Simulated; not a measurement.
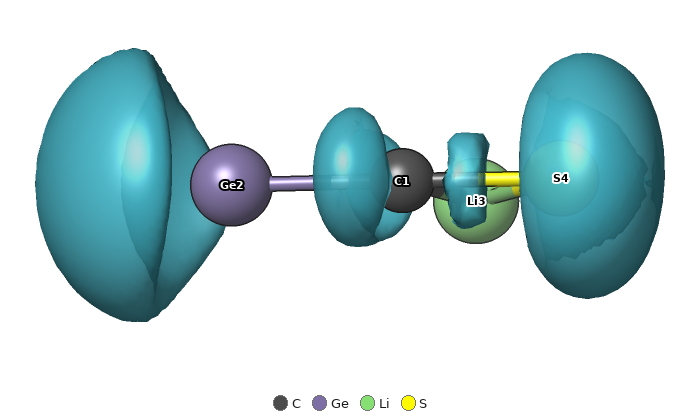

Figure 1: CGeLiS (doublet). Isosurface of the electron localisation function at 0.8 (cyan), seen from one side. Only the valence region is drawn (cores and ρ < 0.01 e/Å³ removed).

Geometry: PBE0-D3(BJ)/pcseg-1.

Computed with isolated molecule in a Gaussian basis; Kohn-Sham density functional theory, functional PBE0.

```yaml
atoms:
  - { symbol: C, position_ang: [-1.1437, -0.0568, 1.6745] }
  - { symbol: Ge, position_ang: [-1.9478, 0.8873, 0.3706] }
  - { symbol: Li, position_ang: [-2.7768, -0.3333, 2.8769] }
  - { symbol: S, position_ang: [-0.5565, -0.9234, 2.9377] }
```

**Describe the localisation domains.**

The ELF exceeds this value in one region between bonded C–S atoms (shared pairs), one lobe of the valence shell of C pointing towards Ge (polar bonds), one lobe on Ge, pointing away from the bonds (non-bonding electrons) and one region wrapped around S (its valence shell). Along the contacts the grid gives the following. C–S (1.64 Å): the ELF peaks at about 0.90 between the atoms, as expected for localised, covalent bonding. C–Ge (1.80 Å): the ELF peaks at about 0.85 in the valence shell of C, 0.6 Å from its nucleus, and is about 0.40 at the midpoint.

Run time: the run behind this (4 atoms in its input) needed 49 s of wall time on one thread of AMD EPYC (Zen 3). Launch command: `dft run input.yaml --threads 1 --pin off --max-ram 2610MiB --events-out events.jsonl --progress --plain --runs-dir runs`. The host was shared with other jobs. The program was a development build.
